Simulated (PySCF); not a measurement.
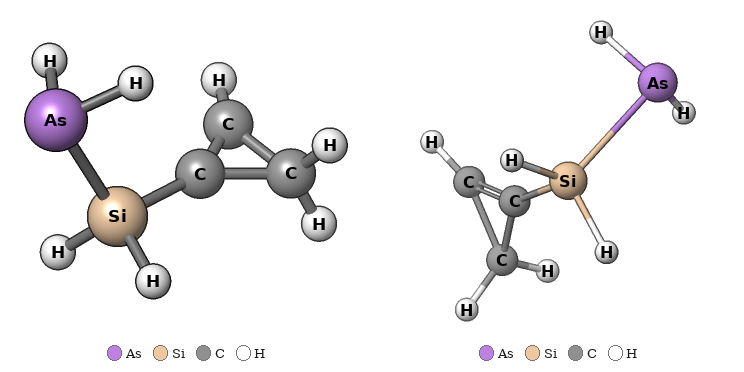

The same structure drawn twice, from different directions.

The computed structure is the end point of a GFN2-xTB optimisation. No frequency run is at hand to confirm it as a minimum.

Identify the structure.

It has 12 atoms: 3 carbon, 7 hydrogen, 1 arsenic and 1 silicon (C₃H₇AsSi). Its SMILES string is `[AsH2][SiH2]C1=CC1`. Independent rings (smallest set): 1 of 3 members. Among its groups: alkene, Si–H bond. The point group is C1. Coordination, clear cases only: 1 As trigonal pyramidal; 1 Si tetrahedral.

The parts below concern this one geometry. Atoms keep their numbers from picture to picture.

**Geometry**

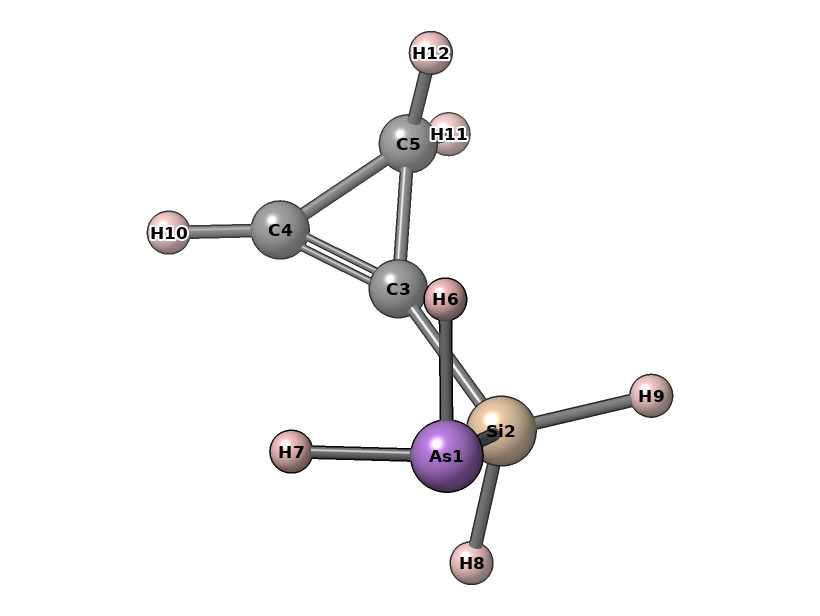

Si2 lies behind As1. The molecule seen a little off the As1–Si2 bond, As1 in front. Distant atoms are faded towards the background colour. No frequency run is at hand to confirm it as a minimum.

Question: What is the torsion angle H6–As1–Si2–C3? The sign is positive where the front bond must turn clockwise to cover the back bond.

Answer: −43°, synclinal (gauche).

**Bond orders**

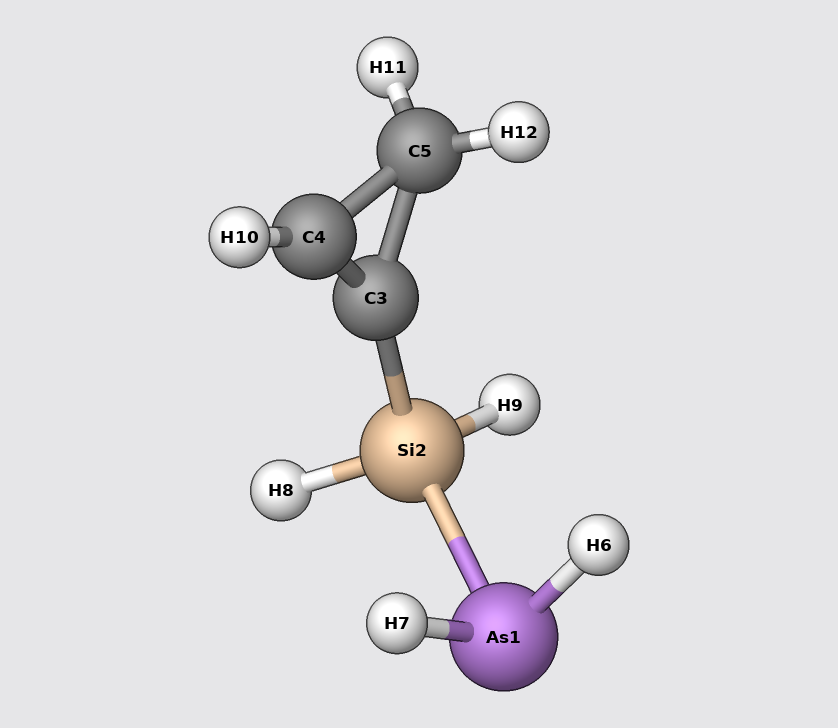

Every bond is drawn as one stick. No frequency run is at hand to confirm it as a minimum. Computed with PBE0/pcSseg-1 (PySCF 2.14.0).

Question: Which bond has the highest Mayer bond order?

Answer: C3–C4, 1.71, at a length of 1.307 Å.

List the Mayer bond orders of As1–Si2, As1–H6, As1–H7, Si2–C3, Si2–H8, Si2–H9, C3–C4, C3–C5, C4–C5, C4–H10, C5–H11, C5–H12.

```csv
bond,Mayer order,length (Å)
As1–Si2,0.94,2.335
As1–H6,0.94,1.501
As1–H7,0.94,1.501
Si2–C3,0.87,1.860
Si2–H8,0.94,1.473
Si2–H9,0.94,1.472
C3–C4,1.71,1.307
C3–C5,0.90,1.518
C4–C5,0.96,1.488
C4–H10,1.02,1.063
C5–H11,0.96,1.085
C5–H12,0.96,1.085
```

**Polarisability**

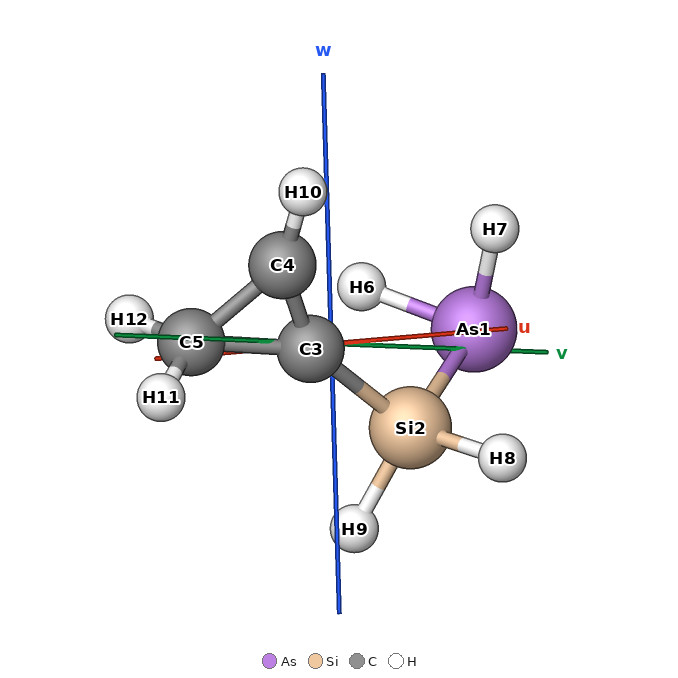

The lines u, v and w are the principal axes of the static dipole polarisability. No frequency run is at hand to confirm it as a minimum. Method: CAM-B3LYP/def2-SVPD (PySCF 2.14.0).

Question: Along which axis is the molecule most polarisable, and along which least?

Answer: Most along v (close to the long direction As1···C5), least along u.

Question: Give the three principal values.

Answer: u 78.7, v 117.3, w 86.6 bohr³; mean 94.2, anisotropy 35.3 bohr³.

**Ring current**

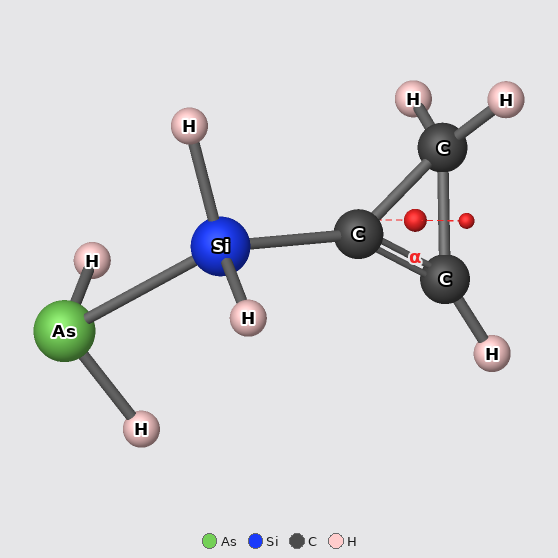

The small points mark where nucleus-independent chemical shifts (NICS) were computed: at the centre of each lettered ring and 1 Å above and below it. No frequency run is at hand to confirm it as a minimum. Level of theory: GIAO PBE0/pcSseg-1 NMR shielding, non-relativistic, gas phase (PySCF 2.14.0).

Give NICS(0), NICS(1) and the out-of-plane component NICS(1)zz for each ring (means of the two sides).

```
ring  members  NICS(0)  NICS(1)  NICS(1)zz
   α       C3    −29.1     −7.6      −16.4
```

Values in ppm.

The geometry is semi-empirical. Around As, Si such bond lengths and angles can be off by a tenth of an ångström or more and by several degrees, and values that hang on the shape move with them.

Wall times with 12 atoms in the input: PBE0/pcSseg-1 NMR shielding, 28 s; TDDFT CAM-B3LYP/def2-SVPD, 45 s. They ran on one thread (processor not recorded). This isn't a like-for-like benchmark.
